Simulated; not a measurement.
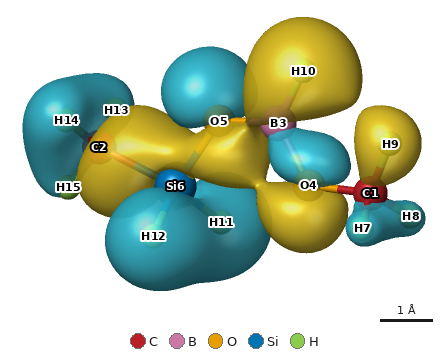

The picture shows: C2H9BO2Si. The HOMO−1 at ±0.06 Å⁻³ᐟ² (yellow and cyan are the two phases), seen at a tilt.

Geometry: PBE0-D3(BJ)/def2-SVP.

Level of theory: isolated molecule in a Gaussian basis; Kohn-Sham density functional theory, functional PBE0.

| atom | x (Å) | y (Å) | z (Å) |
| --- | --- | --- | --- |
| C | -2.3143 | 3.5675 | 0.3434 |
| C | 0.9376 | -1.3687 | 2.2880 |
| B | -1.7122 | 1.8486 | 1.9418 |
| O | -1.5535 | 2.4606 | 0.7427 |
| O | -0.9327 | 0.7830 | 2.2394 |
| Si | 0.2683 | 0.0631 | 1.3000 |
| H | -1.6477 | 4.4169 | 0.1263 |
| H | -2.8702 | 3.3241 | -0.5757 |
| H | -3.0342 | 3.8731 | 1.1210 |
| H | -2.5352 | 2.2409 | 2.7417 |
| H | -0.3217 | -0.4089 | 0.0119 |
| H | 1.3418 | 1.0615 | 1.0148 |
| H | 0.1407 | -2.0956 | 2.5073 |
| H | 1.3564 | -1.0197 | 3.2441 |
| H | 1.7338 | -1.8874 | 1.7314 |

Q: Where does this orbital lie, and at what energy?

A: Its weight (Hirshfeld) is mainly on O5 (about 20 %), C2 (about 15 %), Si6 (about 15 %), O4 (about 10 %), H10 (about 10 %) and B3 (about 5 %). Its energy is −8.69 eV.

Timing: the run behind this (15 atoms in its input) took 5.4 s of wall time on 4 threads of Arm Neoverse V1. Command: `dft run input.yaml --threads 4 --pin off --max-ram 7830MiB --events-out events.jsonl --progress --plain --runs-dir runs`. The host was shared, and the program was a development build.
